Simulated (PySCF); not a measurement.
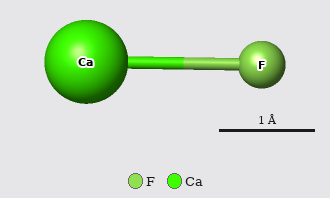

**Figure 1.** The structure as given in the input (ball-and-stick view, seen at a tilt). Sticks mark near contacts.

# Single-point calculation, with input and output: CaF (charge +1)

System: CaF, charge +1.
Method: CASSCF/def2-TZVP, RHF (PySCF 2.14.0).

The geometry is that of the parent species in another charge or spin state. The geometry comes from this level: GFN2-xTB.

### Input file (input.py)
```python
import numpy
from pyscf import gto, scf, mp, mcscf

mol = gto.M(
    atom='''
F      0.000000     0.000000     0.000000
Ca     0.000000     0.000000     3.501568
''',
    spin=0,
    charge=1,
    verbose=3,
    max_memory=1860,
    basis='def2-tzvp',
    unit='bohr',
)

myscf = mol.RHF()
myscf.conv_tol = 1e-10
myscf.kernel()
if not myscf.converged:
    myscf = myscf.newton().run(myscf.mo_coeff, myscf.mo_occ)

pt = mp.MP2(scf.addons.convert_to_uhf(myscf)).run()
noons, natorbs = mcscf.addons.make_natural_orbitals(pt)
print('natural occupations', numpy.round(noons[:40], 4))
cas = mcscf.CASSCF(myscf, 7, 6)
cas.fix_spin_(ss=0.0)
cas.natorb = True
cas.kernel(natorbs)
energy = cas.e_tot
print('Final energy', energy)
```

Hardware: 1 thread of Intel Xeon @ 2.70GHz, 189 GiB of memory available, shared host.

Run as:
```bash
OMP_NUM_THREADS=1 python input.py
```

### What the program printed
```
converged SCF energy = -776.099463882251
E(UMP2) = -776.58175511206  E_corr = -0.482291229809232
E(SCS-UMP2) = -776.564784728106  E_corr = -0.465320845855362
natural occupations [2.0000e+00 1.9999e+00 1.9998e+00 1.9998e+00 1.9998e+00 1.9997e+00
 1.9944e+00 1.9867e+00 1.9754e+00 1.9750e+00 1.9750e+00 1.9647e+00
 1.9647e+00 1.9636e+00 2.9000e-02 2.7700e-02 2.7700e-02 1.3600e-02
 1.3600e-02 1.1800e-02 1.1800e-02 1.0800e-02 9.2000e-03 5.2000e-03
 5.0000e-03 5.0000e-03 4.5000e-03 4.5000e-03 3.7000e-03 3.6000e-03
 3.6000e-03 2.2000e-03 1.0000e-03 1.0000e-03 8.0000e-04 5.0000e-04
 5.0000e-04 5.0000e-04 4.0000e-04 4.0000e-04]
CASSCF energy = -776.207093980314
CASCI E = -776.207093980314  E(CI) = -15.8648863690213  S^2 = 0.0000000
Final energy -776.2070939803141
```

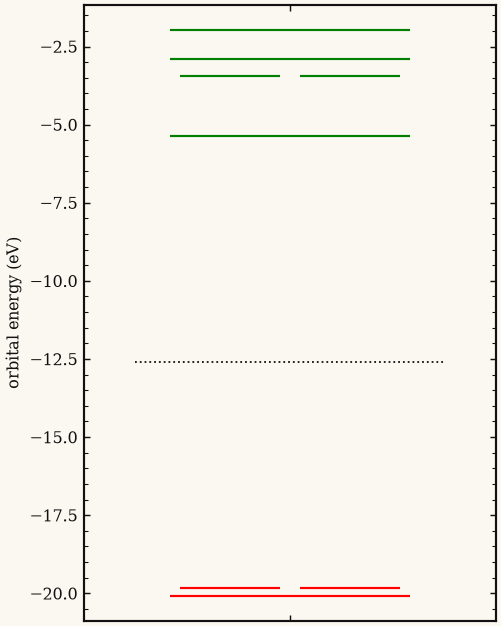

**Figure 2.** Orbital energies near the frontier (SCF reference); the dotted line parts filled from empty levels, and levels within 0.02 eV of each other stand side by side. Highest filled −19.85 eV, lowest empty −5.36 eV, 14.49 eV apart.

### Summary

| quantity | value |
| --- | --- |
| outcome | converged |
| total energy | −776.207094 hartree |
| SCF energy | −776.099464 hartree |
| CASSCF energy | −776.207094 hartree |
| correlation energy | −0.107630 hartree |
| basis functions | 67 |
| HOMO of the SCF reference | −19.85 eV |
| LUMO of the SCF reference | −5.36 eV |
| wall time | 13 s |
| peak memory | 0.18 GiB |

### Notes

Further notes kept with the run: dipole of an ion depends on the origin.
